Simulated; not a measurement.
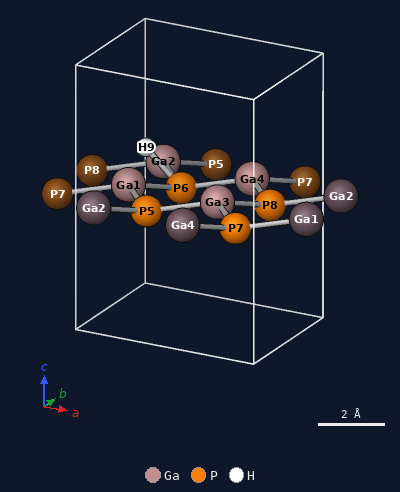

Figure 1. The structure as given in the input (ball-and-stick view of the cell of the calculation, with the vacuum cut short, seen slightly off an axis; neighbours outside the cell are drawn fainter; atoms are numbered from 1 in the order of the input).

## Ga$_{4}$P$_{4}$H: geometry relaxation (part 1 of 3)

Ga$_{4}$P$_{4}$H (slab, 9 atoms in the cell), computed with DFT PBE+D3(BJ), scalar-relativistic, plane waves, PAW, PAW set soft_1, spin-polarised.

The input holds or restrains some coordinates. Figures and captions count atoms from 1; the log counts them from 0 in places.

**Input file**
```yaml
crystal:
  lattice:
    - [7.762415894, 0.0, 0.0]
    - [-3.881207947, 6.7224493589, 0.0]
    - [0.0, 0.0, 15.8968055074]
  atoms:
    - { symbol: Ga, position: [0.1666666667, 0.3333333333, 0.2765842172] }
    - { symbol: Ga, position: [0.1666666667, 0.8333333333, 0.2765842172] }
    - { symbol: Ga, position: [0.6666666667, 0.3333333333, 0.2765842172] }
    - { symbol: Ga, position: [0.6666666667, 0.8333333333, 0.2765842172] }
    - { symbol: P, position: [0.3333333333, 0.1666666667, 0.251622881] }
    - { symbol: P, position: [0.3333333333, 0.6666666667, 0.251622881] }
    - { symbol: P, position: [0.8333333333, 0.1666666667, 0.251622881] }
    - { symbol: P, position: [0.8333333333, 0.6666666667, 0.251622881] }
    - { symbol: H, position: [0.1666666667, 0.5833333333, 0.3267387681], spin: 1.0 }
basis:
  ecutwfc: 420
kpoints:
  mp_grid: { grid: [6, 6, 1] }
hamiltonian:
  xc: pbe
  pseudopotentials: { kind: paw, paw: { folder: soft_1 } }
  dispersion: d3bj
scf:
  occupations: { method: gaussian, width: 0.05 }
output:
  forces: true
  eigenvalues: true
  populations: true
magnetization:
  spin_polarized: true
relax:
  adjacent_minimum: "off"
  f_tol: 0.025
  max_steps: 16
  constraints: [{ sites: [0, 1, 2, 3, 4, 5, 6, 7] }, { sites: [8], fix: xy }]
efield:
  axis: 3
  dipole_correction: true
  ramp_width: 0.04
```

Launch command:
```bash
dft run input.yaml --threads 2 --pin off --max-ram 6144MiB --backend cpu --events-out ev --progress --plain --runs-dir out
```

**Output**
```
Engine: dft, aarch64-unknown-linux-gnu
Pseudopotentials: kind: paw
Pseudopotential: Ga, paw, valence charge 13, recommended cutoff 420 eV (normal), [file]
Pseudopotential: P, paw, valence charge 5, recommended cutoff 420 eV (normal), [file]
Pseudopotential: H, paw, valence charge 1, recommended cutoff 420 eV (normal), [file]
Functional definition: PBE
  parameter kappa = 0.804
  parameter beta = 0.06672455060314922
  exchange = pbe_x(kappa = kappa, mu = beta*pi^2/3)
  correlation = pbe_c(beta = beta)
Crystal: 9 atoms, lattice volume = 829.534 Å³
Basis set: ecut = 420 eV, 16223 PW (Γ), exchange–correlation on 108×108×216 points (8 copies of the dense FFT grid, shifted against one another)
Bands: 46, of which v1, the nominal top of the filled ones, is band 37 counted from 1 (36 counted from 0)
Symmetry: 2 space group operations
k-points: 13 of 36 (time reversal used)
Non-local potential: Ga, projectors of the file, l = 0: 2, l = 1: 2, l = 2: 3, l = 3: 1
Non-local potential: P, projectors of the file, l = 0: 2, l = 1: 2, l = 2: 1
Non-local potential: H, projectors of the file, l = 0: 2, l = 1: 1
PAW form: soft (Blöchl's): semilocal exchange-correlation on the pseudo side does not see the compensation charge
PAW one-centre angular grid: Ga, 590 points (default); XC on 64 Gauss nodes
PAW one-centre angular grid: P, 110 points (default); XC on 64 Gauss nodes
PAW one-centre angular grid: H, 110 points (default); XC on 64 Gauss nodes
Initial density: superposition of atomic densities (neutral atoms: chi_scale 0, normalization atom)
Starting moments: Σ|m| = 1 μB on 1 of 9 sites
Initial wavefunctions: pseudopotential atomic-orbital guess
Functional: x = pbe(κ = 0.804, μ = 0.2195149727645171), c = pbe(β = 0.06672455060314922)
SCF iter   1: F=—  HF=-18170.906543 eV  |F-HF|=—  |Δ(HF+E_count)|=         —  Δρ=1.24e-2 (↑1.12e-2 ↓1.24e-2)  dr2=6.78e0  dr2_m=1.06e-1  M=0.854 μB ∫|m|=0.889 μB  β_m=0.30  ethr=3.10e-3  p=-0.000 e·Å  D=-3.10e-6 V/Å  ΔV_dip=0.00 eV  dr2_dipole=1.55e-1  V_vac-E_F(+/−)=4.84/4.84 eV  ⟨swp⟩=12.8  Hψ=6809  notcnv=0
efield: sawtooth ramp at fractional position 0.7692 (placed from the atoms, in the widest stretch of the axis that holds none; the zero of the levels goes with the place), width 0.0400; the density the first Hamiltonian is built on has a dipole p = -0.000 e·Å; the dipole correction subtracts the counter field D = -3.10e-6 V/Å, which shifts the + side's vacuum level by +0.00 eV against the − side's; the planar-averaged density in the ramp window peaks in size at 3.7e-6 e/Å³
preconditioner: auto → LDOS  [metal: Δε(μ)=0.023 eV  Ē_g=13.088 eV  σ=0.050 eV  W_gap=0.25  n_scr=80 (ndim 8)  ℏωp=11.0 eV  f_vac=0.683  D(μ)=2.71/eV (n_scr^D=2)]
spin=Collinear: LDOS preconditioning applied to the charge; magnetization (m = ρ↑ − ρ↓) channel mixes plain (no charge-response kernel on spin).
SCF iter   2: F=—  HF=-18169.794164 eV  |F-HF|=—  |Δ(HF+E_count)|=    1.11e0  Δρ=8.61e-3 (↑7.03e-3 ↓8.61e-3)  dr2=2.06e0  dr2_m=7.90e-2  M=0.812 μB ∫|m|=0.843 μB  β_m=0.30  ethr=3.10e-3  p=0.160 e·Å  D=3.50e-2 V/Å  ΔV_dip=-0.56 eV  dr2_dipole=6.76e-3  V_vac-E_F(+/−)=4.13/4.69 eV  ⟨swp⟩=3.0  Hψ=2033  notcnv=0  defer=83  κ⁻¹=1.0e0(r=1)
SCF iter   3: F=—  HF=-18169.463683 eV  |F-HF|=—  |Δ(HF+E_count)|=   3.30e-1  Δρ=5.14e-3 (↑3.45e-3 ↓5.14e-3)  dr2=3.49e-1  dr2_m=5.60e-2  M=0.806 μB ∫|m|=0.835 μB  β_m=0.30  ethr=2.82e-3  p=0.227 e·Å  D=4.94e-2 V/Å  ΔV_dip=-0.79 eV  dr2_dipole=2.61e-3  V_vac-E_F(+/−)=3.53/4.32 eV  ⟨swp⟩=2.5  Hψ=1610  notcnv=0  defer=83  κ⁻¹=4.0e-2(r=2)
SCF iter   4: F=—  HF=-18169.501926 eV  |F-HF|=—  |Δ(HF+E_count)|=   3.82e-2  Δρ=3.28e-3 (↑1.86e-3 ↓3.28e-3)  dr2=7.43e-2  dr2_m=3.79e-2  M=0.788 μB ∫|m|=0.816 μB  β_m=0.30  ethr=4.78e-4  p=0.198 e·Å  D=4.31e-2 V/Å  ΔV_dip=-0.69 eV  dr2_dipole=1.29e-4  V_vac-E_F(+/−)=3.33/4.01 eV  ⟨swp⟩=3.0  Hψ=1847  notcnv=0  defer=77  κ⁻¹=1.9e-3(r=3)
SCF iter   5: F=—  HF=-18169.546282 eV  |F-HF|=—  |Δ(HF+E_count)|=   4.44e-2  Δρ=2.49e-3 (↑1.39e-3 ↓2.49e-3)  dr2=2.94e-2  dr2_m=2.54e-2  M=0.758 μB ∫|m|=0.788 μB  β_m=0.30  ethr=1.02e-4  p=0.215 e·Å  D=4.68e-2 V/Å  ΔV_dip=-0.74 eV  dr2_dipole=3.22e-4  V_vac-E_F(+/−)=3.23/3.98 eV  ⟨swp⟩=2.3  Hψ=1720  notcnv=0  defer=73  κ⁻¹=6.6e-4(r=4)
SCF iter   6: F=—  HF=-18169.573357 eV  |F-HF|=—  |Δ(HF+E_count)|=   2.71e-2  Δρ=2.00e-3 (↑1.10e-3 ↓2.00e-3)  dr2=1.80e-2  dr2_m=1.69e-2  M=0.721 μB ∫|m|=0.754 μB  β_m=0.30  ethr=4.03e-5  p=0.208 e·Å  D=4.54e-2 V/Å  ΔV_dip=-0.72 eV  dr2_dipole=7.48e-6  V_vac-E_F(+/−)=3.21/3.94 eV  ⟨swp⟩=2.0  Hψ=1619  notcnv=0  defer=73  κ⁻¹=4.9e-4(r=5)
SCF iter   7: F=—  HF=-18169.588428 eV  |F-HF|=—  |Δ(HF+E_count)|=   1.51e-2  Δρ=1.55e-3 (↑1.02e-3 ↓1.55e-3)  dr2=8.27e-3  dr2_m=1.20e-2  M=0.677 μB ∫|m|=0.712 μB  β_m=0.30  ethr=2.46e-5  p=0.209 e·Å  D=4.56e-2 V/Å  ΔV_dip=-0.72 eV  dr2_dipole=1.52e-6  V_vac-E_F(+/−)=3.18/3.91 eV  ⟨swp⟩=2.0  Hψ=1624  notcnv=0  defer=73  κ⁻¹=3.0e-5(r=6)
SCF iter   8: F=—  HF=-18169.597489 eV  |F-HF|=—  |Δ(HF+E_count)|=   9.06e-3  Δρ=1.21e-3 (↑9.51e-4 ↓1.21e-3)  dr2=2.94e-3  dr2_m=8.64e-3  M=0.635 μB ∫|m|=0.673 μB  β_m=1.20  ethr=1.13e-5  p=0.213 e·Å  D=4.65e-2 V/Å  ΔV_dip=-0.74 eV  dr2_dipole=8.87e-5  V_vac-E_F(+/−)=3.17/3.91 eV  ⟨swp⟩=2.0  Hψ=1581  notcnv=0  defer=73
Mixer restart at iter 8: flushing history
spin-set hold released at iteration 8 (site moments contracting): the magnetisation degrees of freedom join the quasi-Newton model from the next iteration; the mixer history was flushed
SCF iter   9: F=—  HF=-18169.615140 eV  |F-HF|=—  |Δ(HF+E_count)|=   1.77e-2  Δρ=5.64e-4 (↑4.19e-4 ↓5.64e-4)  dr2=4.20e-3  dr2_m=1.45e-3  M=0.488 μB ∫|m|=0.536 μB  β_m=0.38  ethr=4.02e-6  p=0.212 e·Å  D=4.63e-2 V/Å  ΔV_dip=-0.74 eV  dr2_dipole=1.13e-4  V_vac-E_F(+/−)=3.16/3.90 eV  ⟨swp⟩=3.1  Hψ=2494  notcnv=0  defer=73
density mixer auto → msr1: a metal under ldos (density of states about μ 0.54 of a free-electron gas's, 80 screened modes)
SCF iter  10: F=—  HF=-18169.618713 eV  |F-HF|=—  |Δ(HF+E_count)|=   3.57e-3  Δρ=4.20e-4 (↑3.31e-4 ↓4.20e-4)  dr2=3.39e-3  dr2_m=7.57e-4  M=0.447 μB ∫|m|=0.492 μB  β_m=0.69  ethr=4.02e-6  p=0.211 e·Å  D=4.61e-2 V/Å  ΔV_dip=-0.73 eV  dr2_dipole=9.27e-5  V_vac-E_F(+/−)=3.16/3.89 eV  ⟨swp⟩=2.0  Hψ=1589  notcnv=0  defer=73
SCF iter  11: F=—  HF=-18169.623012 eV  |F-HF|=—  |Δ(HF+E_count)|=   4.30e-3  Δρ=2.08e-4 (↑1.63e-4 ↓2.08e-4)  dr2=1.00e-3  dr2_m=1.50e-4  M=0.342 μB ∫|m|=0.374 μB  β_m=0.71  ethr=4.02e-6  p=0.208 e·Å  D=4.53e-2 V/Å  ΔV_dip=-0.72 eV  dr2_dipole=3.45e-5  V_vac-E_F(+/−)=3.15/3.87 eV  ⟨swp⟩=2.8  Hψ=1673  notcnv=0  defer=73
SCF iter  12: F=—  HF=-18169.624379 eV  |F-HF|=—  |Δ(HF+E_count)|=   1.37e-3  Δρ=1.59e-4 (↑1.27e-4 ↓1.59e-4)  dr2=2.62e-4  dr2_m=1.25e-4  M=0.234 μB ∫|m|=0.260 μB  β_m=0.72  ethr=1.37e-6  p=0.205 e·Å  D=4.47e-2 V/Å  ΔV_dip=-0.71 eV  dr2_dipole=2.54e-6  V_vac-E_F(+/−)=3.15/3.86 eV  ⟨swp⟩=2.9  Hψ=2331  notcnv=0  defer=73
SCF iter  13: F=—  HF=-18169.625708 eV  |F-HF|=—  |Δ(HF+E_count)|=   1.33e-3  Δρ=1.37e-4 (↑9.89e-5 ↓1.37e-4)  dr2=7.54e-5  dr2_m=9.76e-5  M=0.138 μB ∫|m|=0.163 μB  β_m=0.86  ethr=3.58e-7  p=0.204 e·Å  D=4.44e-2 V/Å  ΔV_dip=-0.71 eV  dr2_dipole=2.37e-8  V_vac-E_F(+/−)=3.15/3.86 eV  ⟨swp⟩=3.2  Hψ=2420  notcnv=0  defer=72
SCF iter  14: F=—  HF=-18169.626301 eV  |F-HF|=—  |Δ(HF+E_count)|=   5.93e-4  Δρ=1.05e-4 (↑8.73e-5 ↓1.05e-4)  dr2=3.23e-5  dr2_m=6.47e-5  M=0.102 μB ∫|m|=0.123 μB  β_m=0.93  ethr=1.03e-7  p=0.203 e·Å  D=4.44e-2 V/Å  ΔV_dip=-0.71 eV  dr2_dipole=5.62e-8  V_vac-E_F(+/−)=3.15/3.86 eV  ⟨swp⟩=2.9  Hψ=2315  notcnv=0  defer=72
SCF iter  15: F=—  HF=-18169.627152 eV  |F-HF|=—  |Δ(HF+E_count)|=   8.51e-4  Δρ=4.30e-5 (↑4.30e-5 ↓4.05e-5)  dr2=3.56e-5  dr2_m=7.14e-6  M=0.026 μB ∫|m|=0.034 μB  β_m=0.86  ethr=2.14e-8  p=0.203 e·Å  D=4.43e-2 V/Å  ΔV_dip=-0.70 eV  dr2_dipole=1.20e-6  V_vac-E_F(+/−)=3.14/3.85 eV  ⟨swp⟩=20.3  Hψ=8365  notcnv=0
SCF iter  16: F=—  HF=-18169.627159 eV  |F-HF|=—  |Δ(HF+E_count)|=   7.16e-6  Δρ=2.63e-5 (↑2.63e-5 ↓2.41e-5)  dr2=8.52e-6  dr2_m=4.19e-6  M=0.025 μB ∫|m|=0.031 μB  β_m=0.83  ethr=2.14e-8  p=0.204 e·Å  D=4.44e-2 V/Å  ΔV_dip=-0.71 eV  dr2_dipole=1.44e-7  V_vac-E_F(+/−)=3.14/3.85 eV  ⟨swp⟩=7.4  Hψ=5698  notcnv=0
SCF iter  17: F=—  HF=-18169.627187 eV  |F-HF|=—  |Δ(HF+E_count)|=   2.78e-5  Δρ=1.84e-5 (↑1.84e-5 ↓1.56e-5)  dr2=2.07e-6  dr2_m=2.03e-6  M=0.017 μB ∫|m|=0.021 μB  β_m=0.84  ethr=1.17e-8  p=0.203 e·Å  D=4.44e-2 V/Å  ΔV_dip=-0.71 eV  dr2_dipole=5.47e-8  V_vac-E_F(+/−)=3.14/3.85 eV  ⟨swp⟩=8.7  Hψ=5070  notcnv=0
SCF iter  18: F=—  HF=-18169.627208 eV  |F-HF|=—  |Δ(HF+E_count)|=   2.11e-5  Δρ=8.87e-6 (↑8.87e-6 ↓7.12e-6)  dr2=8.00e-7  dr2_m=3.96e-7  M=0.006 μB ∫|m|=0.008 μB  β_m=0.91  ethr=2.83e-9  p=0.203 e·Å  D=4.44e-2 V/Å  ΔV_dip=-0.71 eV  dr2_dipole=2.35e-8  V_vac-E_F(+/−)=3.14/3.85 eV  ⟨swp⟩=9.2  Hψ=5118  notcnv=0
SCF iter  19: F=—  HF=-18169.627212 eV  |F-HF|=—  |Δ(HF+E_count)|=   3.89e-6  Δρ=4.03e-6 (↑4.03e-6 ↓3.21e-6)  dr2=7.35e-7  dr2_m=2.57e-8  M=0.000 μB ∫|m|=0.001 μB  β_m=0.77  ethr=1.10e-9  p=0.204 e·Å  D=4.44e-2 V/Å  ΔV_dip=-0.71 eV  dr2_dipole=2.58e-8  V_vac-E_F(+/−)=3.14/3.85 eV  ⟨swp⟩=8.2  Hψ=4846  notcnv=0
SCF iter  20: F=-18169.627212 eV  HF=-18169.627212 eV  |F-HF|=1.20e-8  |Δ(HF+E_count)|=   1.60e-8  Δρ=1.53e-6 (↑1.53e-6 ↓1.35e-6)  dr2=1.07e-7  dr2_m=6.26e-9  M=-0.000 μB ∫|m|=0.001 μB  ethr=1.01e-9  p=0.203 e·Å  D=4.44e-2 V/Å  ΔV_dip=-0.71 eV  dr2_dipole=1.60e-9  V_vac-E_F(+/−)=3.14/3.85 eV  ⟨swp⟩=5.8  Hψ=3699  notcnv=0
WARN: the starting moments were not kept: the SCF closed with an absolute magnetisation of 5.8e-4 μB, where they sum to 1 μB in size (1 site). That is at most 0.1 of that sum. Measured as dr2_m measures the in/out step, that magnetisation stands 1.6e-8 eV from none, at or under the dr2_threshold of 1.6e-5 eV: it is no larger than a step whose dr2_m would equal this threshold. The system may hold no moment; this SCF shows only that its start led to no more than that. To try another start: raise the starting moments (crystal.atoms[].spin, magnetization.per_species, magnetization.initial_magnetization, or on a non-collinear deck that types none of these the spinor_matrix: blocks that start its atoms; where the total moment is fixed, keep their sum and leave initial_magnetization as it is; typed ones take the place of any that the run laid by itself, positive ones on a crystal's lanthanoids without a Hubbard term where scf.initial_density.shell_occupations: [] is typed) or, if the notice of its spin-set hold's release reads "site moments contracting" or "site moments show no strong build", lengthen the hold (scf.mixing.spin_hold: { on: { confirm: 4 } }). Each may lead to a state that holds a moment. A second SCF, from the converged charge density, with the starting moments and any scf.initial_density.shell_occupations laid on it anew, would have followed, and was not run: the deck does not ask for one (magnetization.retry_lost_moments is false, the default). To let it run, set magnetization.retry_lost_moments: true and run the deck again, where that key's refused combinations let it; where memory then withholds it, that run's warning says so.
SCF 1 converged in 20 iterations: F = -18169.627212 eV  dr2 = 1.07e-7
  greatest PAW one-centre occupation: 0.995 electrons in one spin orbital (limit 2), on the Ga atom at site 1 (counted from 0), in its partial waves of l = 2
relax step   1: F+E_penalty+E_count = -18169.62721196 eV  Δ(F+E_penalty+E_count) = +0.000e0 eV  max|allowed force component| = 2.269e-1 eV/Å  Δτ_max = 0.0000 Å  (20 SCF iters, dr2 threshold 1.56e-5 eV, accepted)
Initial density: handed on by an earlier stage of this run
Starting moments: Σ|m| = 1 μB on 1 of 9 sites; this step starts from the density that it was given
Initial wavefunctions: those handed on with the density
iter 1 solved again at ethr=1.86e-6 eV; its pass at ethr=3.10e-3 eV (dr2=1.35e-3 eV) is discarded
```

Cost: the PBE+D3(BJ) relaxation behind this (9 atoms in its input) took 5.2 min of wall time on 2 threads of Arm Neoverse V1, with a peak memory of 1.4 GiB. The host was shared, and the program was a development build.
